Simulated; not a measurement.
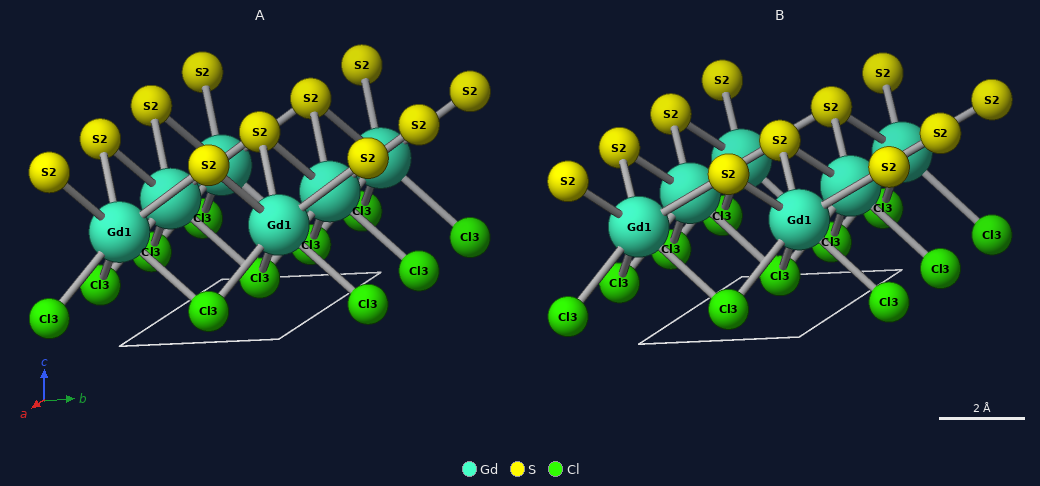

Two geometries of a slab of composition GdSCl (coarse preliminary run), drawn at one scale. One is the start of a relaxation, the other its converged end. The picture is a ball-and-stick view of the 2 × 1 repeat of the cell, outlined in the plane, without the vacuum, seen slightly off an axis.

These are results of DFT PBE+U+D3(BJ), scalar-relativistic, plane waves, PAW, not measurements. (plane-wave cutoff 420 eV; k-point mesh 6 × 6 × 1; occupations gaussian; smearing width 0.1 eV; U Gd 6.0 eV; collinear spin; cell and atoms relaxed; force threshold 0.05 eV/Å; at most 80 steps)

> Which geometry has the lower energy?

Structure B is the relaxed one. Over 5 accepted moves (6 points after the start) the energy falls by 0.467 eV per cell of the calculation. Largest force component: 2.8 eV/Å at the start, 0.00071 eV/Å at the end. At 1 point the geometry stayed and the basis and grid were re-selected for the new cell (energy shift of 0.1 meV per cell of the calculation at most each time). The largest move relative to the cell and the layer's centre is that of S2, 0.20 Å along the normal (−c). Largest moves by element: S 0.20 Å, Gd 0.14 Å, Cl 0.06 Å. In the plane the drawn cell goes a 7.701 → 7.757 Å (+0.7 %), b 3.850 → 3.879 Å (+0.7 %). Near-neighbour distances that change, for instance: Gd1–S2 2.842 → 2.657 Å, Gd1–Cl3 2.842 → 2.903 Å. Among the angles between lasting bonds that change: S2–Gd1–S2 85.3° → 93.7°, Gd1–S2–Gd1 85.3° → 93.7°, S2–Gd1–Cl3 77.1° → 72.1°.

Timing: the PBE+U+D3(BJ) cell relaxation behind this (3 atoms in its input) took 21 s of wall time on 4 threads of AMD EPYC 9R14 (Zen 4), with a peak memory of 0.92 GiB. Launch command: `dft run input.yaml --threads 4 --pin off --max-ram 10240MiB --backend cpu --events-out ev --progress --plain --runs-dir out`. The host was shared, so the time is rough. The program was a development build.
